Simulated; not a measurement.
# PbO2 monolayer (1T): the cell at rest

Aim: bring PbO2 monolayer (1T) to small forces and stress, as phonons need.

Method: DFT PBE, scalar-relativistic, plane waves, PAW.

## 1. The structure

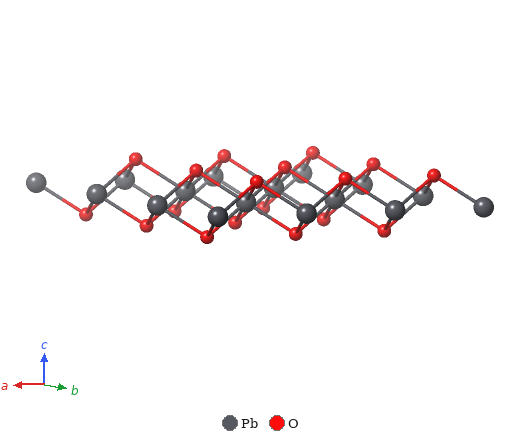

The cell as given, from a free direction (lead dark grey, oxygen red). 3×3×1 cells are drawn. Some periodic images of atoms are drawn too.

The cell holds 3 atoms: 1 Pb and 2 O. Its edges and angles: a = 3.470 Å, b = 3.470 Å, c = 20.000 Å, α = 90.0°, β = 90.0°, γ = 120.0°. Vacuum lies along c.

## 2. A coarse first look

A quick single point on a coarse mesh tells whether the cell has a gap and how far it is from rest, which sets the k mesh and smearing that follow.

The program solves this slab on a cell height of its own, 28.3 Å, in place of the one typed.

input.yaml

```yaml
crystal:
  lattice:
    - [3.47, 0.0, 0.0]
    - [-1.735, 3.00511, 0.0]
    - [0.0, 0.0, 20.0]
  atoms:
    - { symbol: Pb, position: [0.0, 0.0, 0.5] }
    - { symbol: O, position: [0.333333, 0.666667, 0.55635] }
    - { symbol: O, position: [0.666667, 0.333333, 0.44365] }
  periodic: [true, true, false]
kpoints:
  mp_grid: { grid: [6, 6, 1] }
hamiltonian:
  xc: pbe
scf:
  occupations: { method: gaussian, width: 0.1 }
output:
  forces: true
  stress: true
  eigenvalues: true
```

On the command line:

```bash
> dft run input.yaml --threads 4 --pin off --max-ram 14336MiB --backend cpu --events-out ev --progress --plain --runs-dir out
```

Numbers of over 12 decimals in the logs are rounded to 6 here.

Output:

```text
[...]
--- Band table (eV; the first three rows and the last of 7) ---
  k-point 0: bands = [... 9 lower, -9.1912, -8.6064, -8.5353, -8.5353, -7.0846, -3.2860, -0.3310, -0.1856]
  k-point 1: bands = [... 9 lower, -9.5166, -8.9822, -8.4901, -8.4560, -6.4114, -2.4767, -0.2580, 0.2771]
  k-point 2: bands = [... 9 lower, -10.1080, -9.2218, -8.4271, -8.3088, -5.6465, -1.8538, -0.1026, 1.4608]
  k-point 6: bands = [... 9 lower, -10.8887, -10.2344, -8.3152, -8.3152, -5.0257, 0.1896, 0.1896, 0.4150]
[key lines of the parts left out:]
SCF converged after 6 iterations
Free energy (F): -13038.343145 eV
Fermi energy:    -7.641353 eV
P = ½ c Tr σ = -3.5216 N/m
```

The job ended after 0.93 s (4 threads of Intel Xeon Platinum 8375C at 2.90GHz (Ice Lake), shared host; peak memory 0.57 GiB; 3 s of CPU time).

A gap read on the k-mesh alone can miss the band edges.

This step gave:

- gap on the k-mesh: 1.135 eV
- direct gap on mesh: 1.451 eV
- area per atom: 3.476 Å²

The coarse mesh shows a gap of 1.14 eV.

## 3. Coarse relaxation

The start is far from rest, so a relaxation with loose tolerances brings it close first.

The program solves this slab on a cell height of its own, 28.3 Å, in place of the one typed.

Edit input.yaml of step 2 so:

```diff
@@ -20 +20,6 @@
   eigenvalues: true
+relax:
+  adjacent_minimum: "off"
+  f_tol: 0.05
+  max_steps: 80
+  cell: { stress_2d_tol: 0.02 }
```

Output:

```text
[...]
Crystal: 3 atoms, lattice volume = 295.188 Å³
Basis set: ecut = 420 eV, 5753 PW (Γ), exchange–correlation on 48×48×384 points (8 copies of the dense FFT grid, shifted against one another)
Bands: 17, of which v1, the nominal top of the filled ones, is band 13 counted from 1 (12 counted from 0)
Symmetry: 12 space group operations
[...]
F+E_penalty+E_count = -13038.43610920 eV   max|allowed force component| = 2.923e-5 eV/Å   (the final SCF, on the basis selected at the relaxed cell)
  cell:  # Å, volume = 285.7562 Å³
    - [3.414113, 0, 0]
    - [-1.707057, 2.956709, 0]
    - [0, 0, 28.308]
  atoms:
    - { symbol: Pb, position: [0, 0, 0.353257] }
    - { symbol: O, position: [0.333333, 0.666667, 0.390755] }
    - { symbol: O, position: [0.666667, 0.333333, 0.315759] }
[key lines of the parts left out:]
SCF converged after 5 iterations
Free energy (F): -13038.436109 eV
Fermi energy:    -7.438044 eV
P = ½ c Tr σ = -0.0008 N/m
```

The job ended after 6.9 s (4 threads; peak memory 0.59 GiB; 24 s of CPU time).

The steps of the relaxation:

| step | energy less that of the first step (eV) | largest force component (eV/Å) | volume (Å³) |
| --- | --- | --- | --- |
| 1 | 0.0000 | 0.7895 | 295.19 |
| 2 | -0.0683 | 0.4271 | 291.41 |
| 3 | -0.0949 | 0.0110 | 287.81 |
| 4 | -0.0964 | 0.0041 | 286.20 |
| 5 | -0.0965 | 0.0001 | 286.13 |
| 6* | -0.0929 | 0.0004 | 286.13 |
| 7 | -0.0931 | 0.0000 | 285.76 |
| 8* | -0.0930 | 0.0000 | 285.76 |

Relaxation steps marked * repeat the geometry before them on a plane-wave basis chosen anew for their cell, so energy and pressure can jump there.

The run keeps the 12 symmetry operations that it works with, so distortions that break them were not tested.

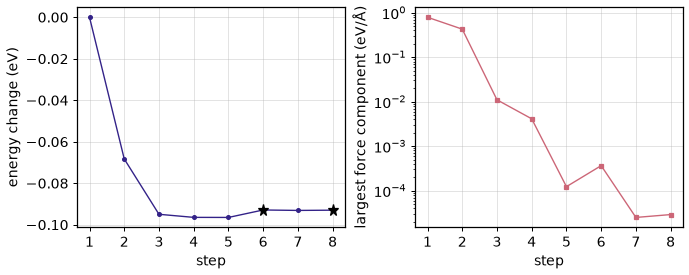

Energy and largest force along the relaxation. Stars mark steps on a basis chosen anew.

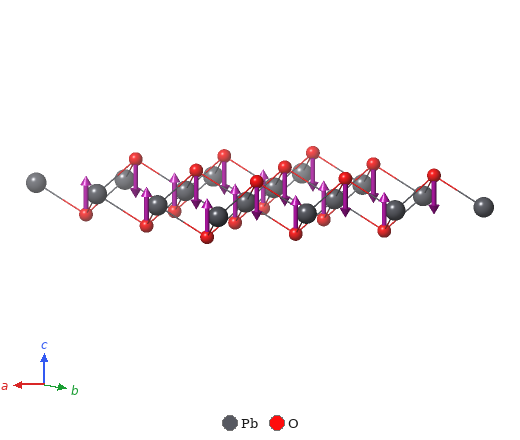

Displacements in the relaxation, exaggerated, measured against the changing cell; the longest in the cell stands for 0.07 Å. 3×3×1 cells are drawn. Some periodic images of atoms are drawn too.

| cell as run | before | after | change |
| --- | --- | --- | --- |
| a (Å) | 3.470 | 3.414 | -1.6 % |
| b (Å) | 3.470 | 3.414 | -1.6 % |

The atoms that moved most (Å, along periodic axes as changes of fractional coordinates times the final cell, across vacuum about the mean position):

| atom | dx | dy | dz | length |
| --- | --- | --- | --- | --- |
| O2 | 0.000 | 0.000 | -0.066 | 0.066 |
| O3 | 0.000 | 0.000 | 0.066 | 0.066 |

The relaxed structure:

```xyz
3
Lattice="3.4141 0.0000 0.0000 -1.7071 2.9567 0.0000 0.0000 0.0000 28.3080" Properties=species:S:1:pos:R:3
Pb    0.0000    0.0000   10.0000
O     0.0000    1.9711   11.0615
O     1.7071    0.9856    8.9385
```

Numbers from this step:

* gap on the k-mesh: 1.288 eV
* direct gap on mesh: 1.624 eV
* area per atom: 3.365 Å²

The relaxation ends with a largest force component of 2.9e-5 eV/Å.

## 4. Relaxation

The cell and atoms are relaxed, since residual forces and stress would shift the frequencies.

input.yaml

```yaml
crystal:
  lattice:
    - [3.4141131924, 0.0, 0.0]
    - [-1.7070565962, 2.9567087561, 0.0]
    - [0.0, 0.0, 28.308]
  atoms:
    - { symbol: Pb, position: [0.0, 0.0, 0.3532570298] }
    - { symbol: O, position: [0.3333333333, 0.6666666667, 0.3907548784] }
    - { symbol: O, position: [0.6666666667, 0.3333333333, 0.3157591812] }
  periodic: [true, true, false]
kpoints:
  mp_grid: { grid: [9, 9, 1] }
hamiltonian:
  xc: pbe
scf:
  occupations: { method: gaussian, width: 0.02 }
output:
  forces: true
  stress: true
  eigenvalues: true
  write_density: true
  write_potential: true
  elf: true
  volumetric_format: npy
relax:
  adjacent_minimum: "off"
  f_tol: 0.005
  max_steps: 80
  cell: { stress_2d_tol: 0.02 }
```

Output:

```text
[...]
Crystal: 3 atoms, lattice volume = 285.756 Å³
Basis set: ecut = 420 eV, 5579 PW (Γ), exchange–correlation on 48×48×384 points (8 copies of the dense FFT grid, shifted against one another)
Bands: 17, of which v1, the nominal top of the filled ones, is band 13 counted from 1 (12 counted from 0)
Symmetry: 12 space group operations
[...]
k-points: 12 of 81
[...]
SCF iter   1: F=—  HF=-13038.434962 eV  |F-HF|=—  |Δ(HF+E_count)|=         —  Δρ=1.30e-3  dr2=4.00e-3  ethr=1.77e-3  ⟨swp⟩=13.4  Hψ=1997  notcnv=0
[...]
SCF iter   8: F=-13038.436367 eV  HF=-13038.436367 eV  |F-HF|=1.49e-10  |Δ(HF+E_count)|=  7.64e-11  Δρ=9.42e-8  dr2=1.09e-11  ethr=1.24e-12  ⟨swp⟩=8.9  Hψ=1626  notcnv=0
SCF 1 converged in 8 iterations: F = -13038.436367 eV  dr2 = 1.09e-11
[...]
relax step   1: F+E_penalty+E_count = -13038.43636724 eV  Δ(F+E_penalty+E_count) = +0.000e0 eV  max|allowed force component| = 3.512e-6 eV/Å  Δτ_max = 0.0000 Å  P = -0.003 N/m  Ω = 285.756 Å³  fix = [c, alpha, beta]  reactions: c -0.000 N/m  (8 SCF iters, dr2 threshold 1.00e-7 eV, accepted)
[...]
SCF iter   1: F=—  HF=-13038.436365 eV  |F-HF|=—  |Δ(HF+E_count)|=         —  Δρ=6.21e-7  dr2=8.26e-10  ethr=6.25e-8  ⟨swp⟩=7.2  Hψ=3064  notcnv=0
eigensolver tolerance schedule: the retry pair's looser diagonalisation over-reported the residual by 19656.85 of it (diagonalisation noise at 0.66 of the residual, at the tolerance the schedule requests for it); recorded, not acted on — ethr = c·dr2/N_el stays at c = 1.0e-1
[...]
SCF iter   2: F=—  HF=-13038.436367 eV  |F-HF|=—  |Δ(HF+E_count)|=   2.07e-6  Δρ=8.12e-7  dr2=1.56e-9  ethr=3.18e-12  ⟨swp⟩=7.2  Hψ=908  notcnv=0
[...]
SCF iter   5: F=-13038.436367 eV  HF=-13038.436367 eV  |F-HF|=5.82e-11  |Δ(HF+E_count)|=  2.55e-11  Δρ=1.32e-8  dr2=3.52e-13  ethr=1.00e-12  ⟨swp⟩=13.2  Hψ=1819  notcnv=0
SCF 2 converged in 5 iterations: F = -13038.436367 eV  dr2 = 3.52e-13
relax step   2: F+E_penalty+E_count = -13038.43636724 eV  Δ(F+E_penalty+E_count) = -1.637e-10 eV  max|allowed force component| = 3.080e-6 eV/Å  Δτ_max = 0.0000 Å  P = -0.003 N/m  Ω = 285.756 Å³  fix = [c, alpha, beta]  reactions: c -0.000 N/m  stress off target by 2.75e-3 N/m on what of the cell is left free  SCF on the basis re-selected at this cell (its energy is not comparable with the rows above)  (5 SCF iters)
basis re-selected at this cell: Δ(F+E_penalty+E_count) = -1.637e-10 eV, ΔP = +0.000 N/m vs the last step (what re-selecting the basis moved, of the pressure what is left beyond the Pulay correction that the steps carried, after the strain that the cell walked since its last selection, with what the two solves' SCF thresholds leave and, on support functions, any second-order correction that the steps lacked; it is no  [...]
WARN: The output density's exchange-correlation potential varies sharply where the density is thin. Do not read a vacuum level from v_tot or v_xc, or from such a field of the output density. On a cell that repeats whose density bears no net charge and no dipole along the vacuum's axis use v_es (v_loc + v_h of the components); under efield.dipole_correction with no amplitude use v_es + v_field, which holds any externa [...]
SCF converged after 5 iterations
Free energy (F): -13038.436367 eV
[...]
Internal energy: -13038.436367 eV  (E = F + TS)
E sigma→0 (E₀):  -13038.436367 eV
Fermi energy:    -7.446250 eV
[...]
--- 2D stress c σ (N/m, compression-positive) ---
       -0.002755       0.000000       0.000000
       -0.000000      -0.002755       0.000000
        0.000000       0.000000       0.000000
  P = ½ c Tr σ = -0.0028 N/m
--- Band table (eV; the first three rows and the last of 12) ---
  k-point 0: bands = [... 9 lower, -9.2388, -8.6136, -8.4289, -8.4289, -6.8044, -2.9153, -0.3099, -0.1796]
  k-point 1: bands = [... 9 lower, -9.4134, -8.7982, -8.4129, -8.4020, -6.3955, -2.5217, -0.1908, 0.0389]
  k-point 2: bands = [... 9 lower, -9.8315, -9.0246, -8.3434, -8.3328, -5.6168, -1.7737, -0.0600, 0.6892]
  k-point 11: bands = [... 9 lower, -10.9925, -10.2834, -8.1702, -8.1702, -4.3202, 0.7584, 1.0964, 1.0964]
--- Relaxed structure (1 steps of the walk, 1 accepted, 1 SCFs on fresh bases) ---
[...]
cell:  # Å, volume = 285.7562 Å³
    - [3.414113, 0.0, 0.0]
    - [-1.707057, 2.956709, 0.0]
    - [0.0, 0.0, 28.308]
  atoms:
    - { symbol: Pb, position: [0.0, 0.0, 0.353257] }
    - { symbol: O, position: [0.333333, 0.666667, 0.390755] }
    - { symbol: O, position: [0.666667, 0.333333, 0.315759] }
```

Elapsed: 2.7 s, on 4 threads; peak memory 0.63 GiB; 9.4 s of CPU time.

Little changed from the start: no atom moved by 0.005 Å and no cell edge by 0.1 %.

Numbers from this step:

```
gap on the k-mesh : 1.284 eV
```

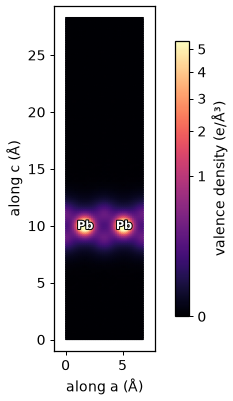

Valence density in the ac plane at fractional y = 0.000, with atoms of Pb within 0.2 Å of it. It is the smooth field of the valence electrons, not physical close to the nuclei. The map starts off the cell's origin, so that atoms lie inside it. The colour scale is stretched toward low values.

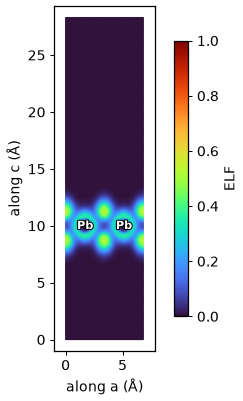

ELF in the ac plane at fractional y = 0.000, with atoms of Pb within 0.2 Å of it. It is the smooth field of the valence electrons, not physical close to the nuclei. The map starts off the cell's origin, so that atoms lie inside it.

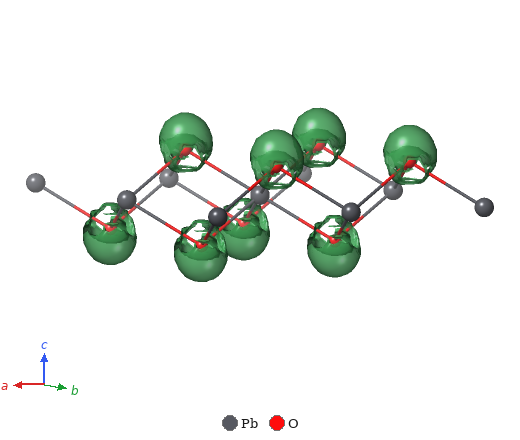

Surface of ELF = 0.8. 2×2×1 cells are drawn.

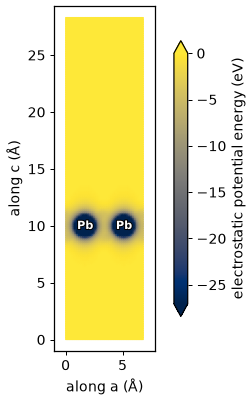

Electrostatic potential energy in the ac plane at fractional y = 0.000, with atoms of Pb within 0.2 Å of it. With pseudopotentials it is smooth inside the atoms' cores, unlike the true potential. The map starts off the cell's origin, so that atoms lie inside it.

## 5. Relaxing to small forces for the phonons

Phonons need a cell at rest on their own settings, so the relaxation is repeated with tight tolerances on forces and stress on the k mesh and occupations of the first response run.

input.yaml, the sections that differ from step 4:

```yaml
kpoints:
  mp_grid: { grid: [12, 12, 1] }
scf:
  occupations: { method: fixed }
relax:
  adjacent_minimum: "off"
  f_tol: 0.001
  max_steps: 60
  cell: { stress_2d_tol: 0.002 }
# crystal, hamiltonian, output: as in step 4
```

Output:

```text
[...]
Crystal: 3 atoms, lattice volume = 285.756 Å³
Basis set: ecut = 420 eV, 5579 PW (Γ), exchange–correlation on 48×48×384 points (8 copies of the dense FFT grid, shifted against one another)
Bands: 17, of which v1, the nominal top of the filled ones, is band 13 counted from 1 (12 counted from 0)
Symmetry: 12 space group operations
[...]
k-points: 19 of 144
[...]
k-point 18: bands = [... 9 lower, -10.9927, -10.2837, -8.1704, -8.1704, -4.3202, 0.7587, 1.0960, 1.0960]
--- Relaxed structure (2 steps of the walk, 2 accepted, 1 SCFs on fresh bases) ---
[...]
cell:  # Å, volume = 285.7443 Å³
    - [3.414042, 0.0, 0]
    - [-1.707021, 2.956647, 0]
    - [0, 0, 28.308]
  atoms:
    - { symbol: Pb, position: [0, 0, 0.3532570298] }
    - { symbol: O, position: [0.333333, 0.666667, 0.390756] }
    - { symbol: O, position: [0.666667, 0.333333, 0.315758] }
[key lines of the parts left out:]
SCF converged after 7 iterations
Free energy (F): -13038.436423 eV
Fermi energy:    -8.086351 eV
P = ½ c Tr σ = -0.0003 N/m
```

It took 5.2 s on 4 threads; peak memory 0.65 GiB.

Little changed from the start: no atom moved by 0.005 Å and no cell edge by 0.1 %.

Numbers from this step:

- gap on the k-mesh: 1.282 eV
- direct gap on mesh: 1.625 eV

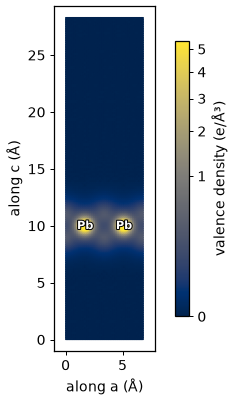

Valence density in the ac plane at fractional y = 0.000, with atoms of Pb within 0.2 Å of it. It is the smooth field of the valence electrons, not physical close to the nuclei. The map starts off the cell's origin, so that atoms lie inside it. The colour scale is stretched toward low values.

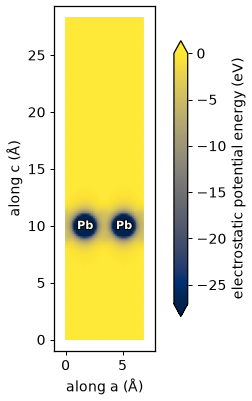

Electrostatic potential energy in the ac plane at fractional y = 0.000, with atoms of Pb within 0.2 Å of it. With pseudopotentials it is smooth inside the atoms' cores, unlike the true potential. The map starts off the cell's origin, so that atoms lie inside it.

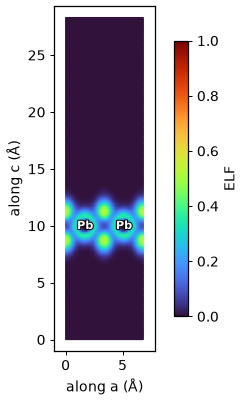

ELF in the ac plane at fractional y = 0.000, with atoms of Pb within 0.2 Å of it. It is the smooth field of the valence electrons, not physical close to the nuclei. The map starts off the cell's origin, so that atoms lie inside it.

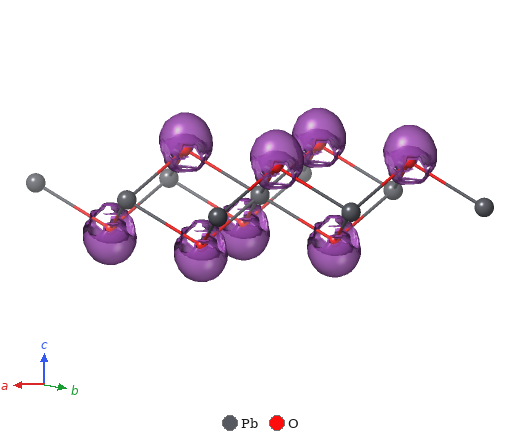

Surface of ELF = 0.8. 2×2×1 cells are drawn.

The largest force component left is 0.14 meV/Å, within the tolerances set.

## 6. What came out

```
space group after relaxation (within 0.01 Å) : P-3m1
lattice constant a                           : 3.414 Å
lattice constant b                           : 3.414 Å
area per atom                                : 3.37 Å²
gap on the k-mesh                            : 1.28 eV
```

What this shows: The largest force component left is 0.14 meV/Å, within the tolerances set. The relaxation keeps the symmetry of its start, so it says nothing on stability against lower symmetry. Spin-orbit coupling is left out, which can matter for the heavy elements here. The starting cell was built on a prototype and not taken from a measurement.

[Logs are printed without paths, hosts, clocks, repeated set-up lines and the standing remarks that a program may print on its own settings, such as how far it seeks lower states.]

[Hosts, paths, dates, database ids (printed as entryN), source tags and the programs' standing remarks are cut or masked in the printed files.]
